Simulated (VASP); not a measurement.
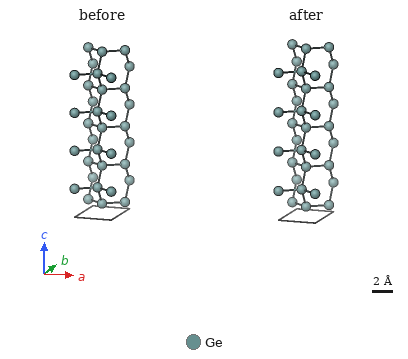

The structure of a slab of composition Ge before (left) and after (right) a relaxation, at one scale.

A ball-and-stick model of the cell of the calculation, outlined in the plane, without the vacuum (origin shifted), seen slightly off an axis.

The run lets the atoms move in a fixed cell.

Theory: Kohn-Sham DFT of a periodic cell, PBE, VASP PAW PBE potentials, recommended in VASP.

The input:
```
SYSTEM = Ge
PREC = Accurate
ENCUT = 260
EDIFF = 1E-7
ISMEAR = 0
SIGMA = 0.05
LREAL = .False.
LASPH = .True.
NELM = 80
ALGO = Normal
ISIF = 2
LWAVE = .False.
LCHARG = .False.
GGA = PE
IBRION = 2
NSW = 60
EDIFFG = -0.02
```

Launched with:
```bash
cat potpaw_PBE.64/Ge_d/POTCAR > POTCAR
mpirun -np 1 vasp_std > vasp.out
```

### Describe what moved and what it gained.

The run was cut off at its time limit before the relaxation converged, so the last structure is only a point on the way. The largest moves relative to the layer's centre, 0.32 Å, are those of Ge atoms. The cell stays as it was. Among the contacts that change: Ge–Ge 2.450 → 2.496 Å, Ge–Ge 2.450 → 2.473 Å. Among the angles between lasting bonds that change: Ge–Ge–Ge 109.5° → 114.4°, Ge–Ge–Ge 109.5° → 113.4°, Ge–Ge–Ge 109.5° → 106.1°. Over 16 geometry steps the energy falls by 0.209 eV per cell of the calculation. Largest force component: 0.24 eV/Å at the start, 0.063 eV/Å at the end. It ran on 1 thread of AMD EPYC 9R14 (Zen 4), with other jobs on the host.

The PBE relaxation behind this (18 atoms in its input) was stopped at its time limit after 2.2 h of wall time on one MPI rank of AMD EPYC 9R14 (Zen 4). The machine was shared with other jobs.
